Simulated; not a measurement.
# Dielectric response of NaI (001) films, part 5 of 5

How well do thin rocksalt NaI (001) films screen a perpendicular field?

Plane-wave DFT, PBEsol, built-in PAW (the session's first sound run).

So far. Step 25 (Field on, atoms free, 16 atoms, units 8, field -0.05 …): The dipole is -0.130 e·Å, and the gap on the mesh 3.566 eV. Step 26 (Response with the atoms relaxed, 16 atoms, units 8): The induced dipole is that of a conductor 22.53 Å thick.

## 28. Static ε from the series

This step: plane-wave DFT, PBEsol, built-in PAW; permittivity from the thickness series, atoms relaxed.

The same fit for the relaxed films. The nearer its slope lies to 1, the more ε hangs on small errors.

This step gave:

| Property | Result |
| --- | --- |
| slope | 0.8467 |
| intercept of the fit | 3.504 Å |
| ε of the interior | 6.522 |

The equivalent conductor thickness by distance between the outer atoms:

```csv
distance between the outer atoms (Å),equivalent conductor thickness (Å)
6.47,9.01
12.88,14.4
22.45,22.5
```

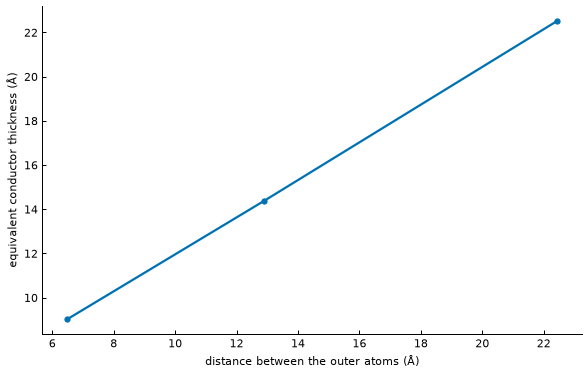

Equivalent conductor thickness, plotted against distance between the outer atoms.

By hand, from the thinnest and the thickest film: slope = (22.527 − 9.013) / (22.446 − 6.475) = 0.846, so ε = 1/(1 − 0.846) = 6.50. One nm of such a film has the capacitance of 3.9/6.50 = 0.60 nm of SiO₂ (its equivalent oxide thickness).

## 29. A changed input: hamiltonian.xc = "revpbe"

This step: plane-wave DFT, PBEsol, built-in PAW, but for the change named below.

System of this step: NaI (001), 3 units. The cell holds 6 atoms: 3 Na and 3 I. Cell: a = 4.575 Å, b = 4.575 Å, c = 24.470 Å, α = 90.0°, β = 90.0°, γ = 90.0°. It derives from NaI (rocksalt NaI). Vacuum lies along c.

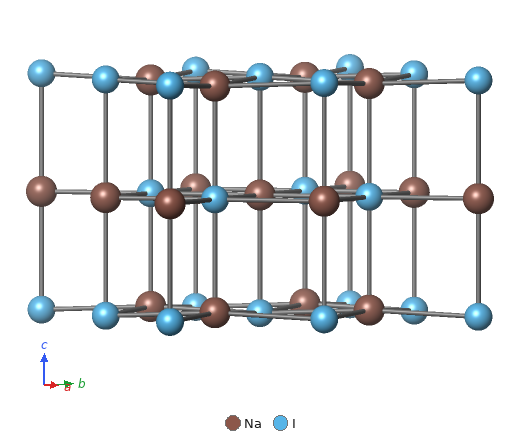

The cell of this step (sodium brown, iodine blue). 2×2×1 cells are drawn. Some periodic images of atoms are drawn too.

A run with a changed input: it repeats the earlier run at 0.1 V/Å, 3 units with hamiltonian.xc from pbesol to revpbe.

The input, input.yaml:

```yaml
crystal:
  lattice:
    - [4.57498087, 0.0, 0.0]
    - [0.0, 4.57498087, 0.0]
    - [0.0, 0.0, 24.47]
  atoms:
    - { symbol: Na, position: [0.5, 0.5, 0.3731371911] }
    - { symbol: I, position: [0.0, 0.0, 0.367675752] }
    - { symbol: Na, position: [0.0, 0.0, 0.4999999904] }
    - { symbol: I, position: [0.5, 0.5, 0.500000026] }
    - { symbol: Na, position: [0.5, 0.5, 0.6268627909] }
    - { symbol: I, position: [0.0, 0.0, 0.6323242496] }
kpoints:
  mp_grid: { grid: [6, 6, 1] }
hamiltonian:
  xc: revpbe
scf:
  occupations: { method: fixed }
  convergence: { dr2_threshold: 1.0e-10 }
efield:
  axis: 3
  dipole_correction: true
  ramp_position: 0.9685
  ramp_width: 0.063
  amplitude: 0.1
output:
  write_potential: true
  write_density: true
  volumetric_format: npy
```

On the command line:

```sh
$ dft run input.yaml --threads 4 --pin off --max-ram 12288MiB --backend cpu --events-out ev --progress --plain --runs-dir out
```

Numbers of over 12 decimals in the logs are rounded to 6 here.

Output:

```text
[...]
Crystal: 6 atoms, lattice volume = 512.168 Å³
Basis set: ecut = 420 eV, 10041 PW (Γ)
Bands: 47, of which v1, the nominal top of the filled ones, is band 39 counted from 1 (38 counted from 0)
Symmetry: 8 space group operations
k-points: 10 of 36
[...]
SCF iter  11: F=-27030.934554 eV  HF=-27030.934554 eV  |F-HF|=3.02e-10  |Δ(HF+E_count)|=   1.67e-9  Δρ=1.05e-7  dr2=3.91e-11  ethr=1.00e-12  p=0.082 e·Å  D=2.89e-2 V/Å  ΔV_dip=-0.71 eV  dr2_dipole=9.45e-13  V_vac-E_F(+/−)=6.55/5.03 eV  ⟨swp⟩=20.4  Hψ=2862  notcnv=0
SCF 1 converged in 11 iterations: F = -27030.934554 eV  dr2 = 3.91e-11
[...]
SCF converged after 11 iterations
[...]
Free energy (F): -27030.934554 eV
[...]
Internal energy: -27030.934554 eV  (E = F + TS)
E sigma→0 (E₀):  -27030.934554 eV
Fermi energy:    -2.275464 eV
Dipole field:    D = 0.028863 V/Å  (p = 0.081693 e·Å, saw-weighted, corrected)
Work function:   not extracted (applied field tilts the vacuum); planar V_es + V_field profile in the machine report
[...]
--- Band table (eV; the first three rows and the last of 10) ---
  k-point 0: bands = [... 35 lower, -2.5205, -2.4831, -2.2755, -2.2755, 1.6207, 2.2349, 2.7845, 3.0079, ... 4 higher]
  k-point 1: bands = [... 35 lower, -2.5762, -2.4973, -2.3813, -2.2757, 2.0921, 2.5174, 3.1187, 3.2257, ... 4 higher]
  k-point 2: bands = [... 35 lower, -2.6064, -2.4874, -2.4644, -2.2831, 2.7950, 3.1479, 3.3089, 3.7589, ... 4 higher]
  k-point 9: bands = [... 35 lower, -3.1100, -3.1100, -2.7880, -2.5674, 2.4487, 2.9931, 3.0562, 3.8633, ... 4 higher]
```

The job ended after 7.7 s (4 threads of Arm Neoverse V1, shared host; peak memory 0.9 GiB).

This step gave:

```
gap on the k-mesh       : 3.896 eV
dipole along the normal : 0.08169 e·Å
```

| quantity | this run | earlier run | difference |
| --- | --- | --- | --- |
| dipole along the normal (e·Å) | 0.08169 | 0.08247 | -7.7e-4 |
| gap on the k-mesh (eV) | 3.896 | 3.686 | 0.21 |

What moves beyond 0.01 in its unit (for the dipole 0.5 % and 5e-5 e·Å): gap on the k-mesh (+0.21 eV) and dipole along the normal (-0.000774 e·Å).

## 30. The same run with other settings

This step: plane-wave DFT, PBEsol, built-in PAW.

An input spoilt on purpose, to show how the run answers: it repeats the earlier run at 0.1 V/Å, 3 units with kpoints.mp_grid.kspacing to 0.3, and scf.max_iter set to 50.

Changes to input.yaml since step 29:

```diff
@@ -13,5 +13,5 @@
 kpoints:
-  mp_grid: { grid: [6, 6, 1] }
+  mp_grid: { grid: [6, 6, 1], kspacing: 0.3 }
 hamiltonian:
-  xc: revpbe
+  xc: pbesol
 scf:
@@ -19,2 +19,3 @@
   convergence: { dr2_threshold: 1.0e-10 }
+  max_iter: 50
 efield:
```

Output:

```text
Error: invalid value for `kpoints.mp_grid.kspacing`: mutually exclusive with `grid` — set one or the other
```

It took 0.11 s on 4 threads; peak memory 0.082 GiB.

The program refused the input before any cycle.

The program's message: “Error: invalid value for `kpoints.mp_grid.kspacing`: mutually exclusive with `grid` — set one or the other”

The fault put into the input: a mesh and a spacing both set.

## 31. Results

* electronic ε from the thickness series: 3.43
* static ε from the thickness series: 6.52
* local electronic ε, middle of 8 units: 3.45

The films give an electronic ε of 3.43 and a static ε of 6.52. The slope of the series and the field inside the thickest film give 3.43 and 3.45, in agreement. Ions raise ε from 3.43 to 6.52. The in-plane lattice constants are held at typed bulk values. Semilocal functionals tend to overestimate the electronic ε a little.

[Logs are printed without paths, hosts, clocks, repeated set-up lines and the standing remarks that a program may print on its own settings, such as how far it seeks lower states.]

[Hosts, paths, dates, database ids (printed as entryN), source tags and the programs' standing remarks are cut or masked in the printed files.]

[Maps of the electrostatic potential energy from the program leave out the sawtooth potential of an applied field or a dipole correction, so their vacuum need not be flat; planar profiles and work functions include it.]
